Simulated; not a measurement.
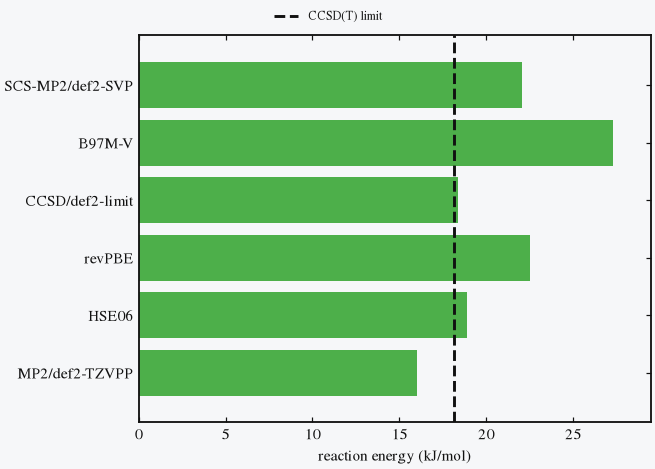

Electronic reaction energy of C₂H₇InO (C[O][InH][CH3]) + CH₅N (CN) → C₂H₈InN (C[NH][InH][CH3]) + CH₄O (CO) (SMILES in brackets) at several levels (functionals in def2-TZVPP unless a basis is named), isolated molecules at PBE0-D4 triple-zeta geometries, minima by their frequencies, no zero-point or thermal terms. The line is frozen-core CCSD(T) at the basis limit (MP2 extrapolated from triple and quadruple zeta, plus CCSD(T) less MP2 in a smaller set). No dispersion term is added to revPBE and HSE06. The distance of SCS-MP2/def2-SVP and MP2/def2-TZVPP to the limit includes basis error. Core potentials past Kr.

What range do the values span, the line included?

From 16.0 kJ/mol (MP2/def2-TZVPP) to 27.3 kJ/mol (B97M-V).

Give the values.

```csv
level,kJ/mol,less CCSD(T) limit
SCS-MP2/def2-SVP,22.0,3.9
B97M-V,27.3,9.2
CCSD/def2-limit,18.4,0.2
revPBE,22.5,4.4
HSE06,18.9,0.7
MP2/def2-TZVPP,16.0,−2.1
CCSD(T) limit,18.1,0.0
```

Caveats: outer-core shells are correlated without core-valence functions, which makes the correlated values less sure; spin-orbit coupling is left out, and with In it can shift these values; one conformer of each flexible molecule.
